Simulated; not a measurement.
# Counting the atoms in a cell of PbO

PbO, cubic, space group F4̄3m (No. 216), a = 5.664 Å. Cell and atoms were relaxed with PBE.

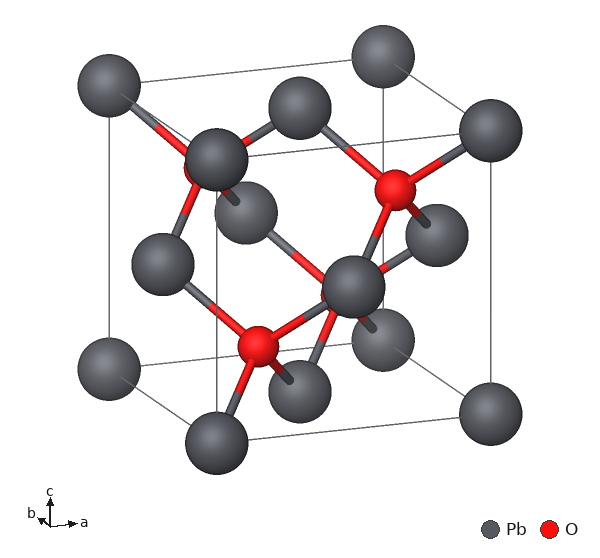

An atom on a face belongs half to this cell, one on an edge a quarter and one at a corner an eighth, since the neighbouring cells share it. That gives:

```
element        place  drawn  share of each  atoms
     Pb  at a corner      8            1/8      1
     Pb    on a face      6            1/2      3
      O       inside      4              1      4
```

So the cell holds 4 Pb and 4 O, which is four formula units of PbO.

Its volume is 181.70 Å³ and the atoms in it weigh 892.80 u, so the density is 892.80 × 1.6605 / 181.70 = 8.16 g/cm³.

The structure was constructed for the calculation and doesn't come from an experiment.

The run (cell relaxation, PBE, PbO, 2 atoms, k-mesh 12×12×12, cutoff 420 eV) took 4.2 s on 4 threads of Arm Neoverse V2, shared host.
